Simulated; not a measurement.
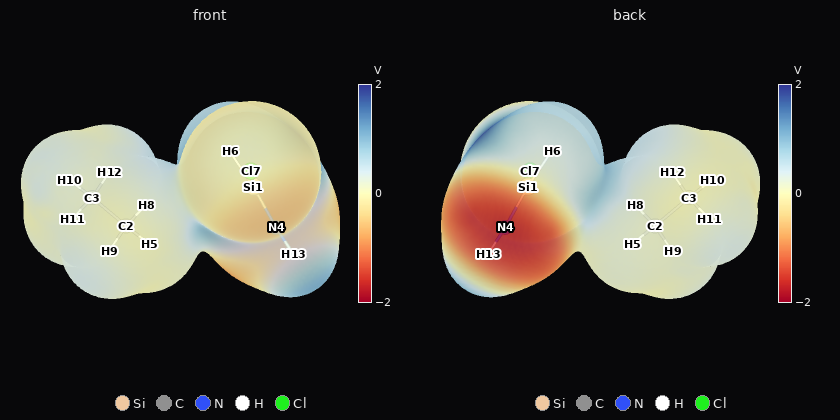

Figure. ClH2NSi···C2H6. The molecular electrostatic potential painted on the density surface at 0.001 e/bohr³, seen from the front and from behind; the colour scale runs from red (negative) to blue (positive).

Method: RHF/def2-SVP.

```xyz
13

Si   -1.7608    1.9258    0.0686
C     1.1769   -0.7061   -0.2912
C     1.0869   -1.8816    0.6742
N    -2.5013    1.8109   -1.2941
H     0.3381   -0.7012   -0.9914
H    -2.0292    1.0324    1.1868
Cl   -0.3213    3.2620    0.6623
H     1.1794    0.2475    0.2424
H     2.0941   -0.7459   -0.8820
H     1.9277   -1.8876    1.3710
H     1.0939   -2.8330    0.1391
H     0.1690   -1.8444    1.2651
H    -2.4535    2.3211   -2.1506
```

Question: Describe the electrostatic potential map.

Answer: The most negative region (about −1.8 V) lies over N4, the most positive (about +1.7 V) over Si1. N4 is a likely acceptor of a hydrogen bond.

The run behind this (13 atoms in its input) took 40 s on 2 threads of Arm Neoverse V2, with a peak memory of 0.26 GiB. Command: `dft run input.yaml --threads 2 --pin off --max-ram 3072MiB --backend cpu --events-out ev --progress --plain --runs-dir out`. The host was shared, and the program was a development build.
